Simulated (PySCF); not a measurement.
Excited-state calculation of C$_{3}$H$_{8}$F$_{3}$NSi

C$_{3}$H$_{8}$F$_{3}$NSi, SMILES CN([SiH3])CC(F)(F)F, computed with TDDFT r2SCAN/def2-SVPD, vertical, gas phase, core orbitals frozen in the response (PySCF 2.14.0).

The run did not end well. The geometry comes from this level: GFN2-xTB.

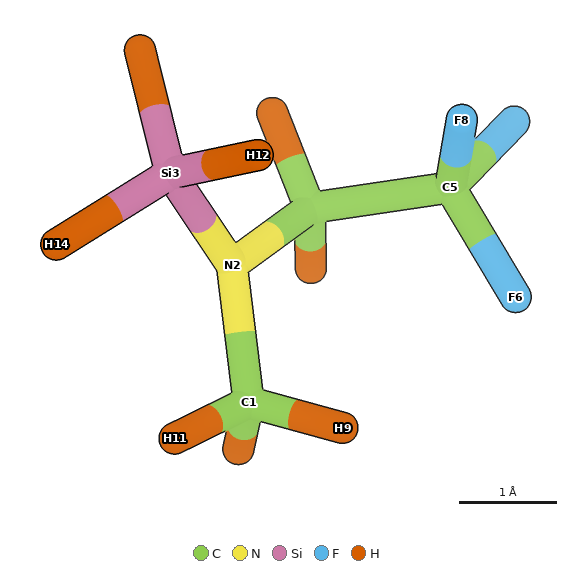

Fig. 1: The input geometry (stick view, seen at a tilt; atoms are numbered from 1 in the order of the input).

## Input file
```
{"job": {"kind": "uv", "xc": "r2SCAN", "basis": "def2-SVPD", "nstates": 1, "ntriplets": 5, "tda": false, "scf": {"max_cycle": 5}}, "charge": 0, "multiplicity": 1}
C      0.579921     1.593006    -0.176798
N      0.611966     0.149573    -0.242168
Si     1.552761    -0.767553     0.886650
C     -0.503314    -0.435728    -0.912262
C     -1.786020    -0.497959    -0.077280
F     -2.306995     0.706981     0.198237
F     -2.747860    -1.183527    -0.719897
F     -1.601401    -1.110927     1.100040
H     -0.205490     1.970518     0.484335
H      0.417257     2.005258    -1.176045
H      1.537827     1.947304     0.194446
H      1.022092    -0.804957     2.253113
H      1.584737    -2.109933     0.309281
H      2.856861    -0.107830     0.869831
H     -0.749273     0.124445    -1.823269
H     -0.270667    -1.469727    -1.179626
```

The first line tells a small driver script what to run in PySCF; the rest is the geometry in Å.

Run on 1 CPU thread, shared host.

Run as:
```bash
OMP_NUM_THREADS=1 python <driver script> task.json out
```

## Log
```
final grid: 134336 points
cycle   1  E = -762.1204384948  dE =  8.150e-01  |g| = 8.420e-01  |ddm| = 5.723e+00
cycle   2  E = -761.8910773802  dE =  2.294e-01  |g| = 1.436e+00  |ddm| = 2.346e+00
cycle   3  E = -762.2462083806  dE = -3.551e-01  |g| = 8.829e-02  |ddm| = 1.491e+00
cycle   4  E = -762.2474550145  dE = -1.247e-03  |g| = 5.052e-02  |ddm| = 1.798e-01
cycle   5  E = -762.2479673735  dE = -5.124e-04  |g| = 1.244e-02  |ddm| = 7.835e-02
SCF not converged, last energy = -762.2479673735
```

## Outcome

- outcome: not converged
- total energy: −762.247967 hartree
- HOMO: −5.87 eV
- LUMO: −0.13 eV
- dipole moment: 1.96 D
- wall time: 67 s
- peak memory: 0.64 GiB

## Diagnosis

Some settings of this run were drawn to be unusual or wrong. The run did not converge. At least one of its steps failed, so the values that rest on that step are not results.

Hardware used: one thread of AMD EPYC. The machine was shared with other jobs.
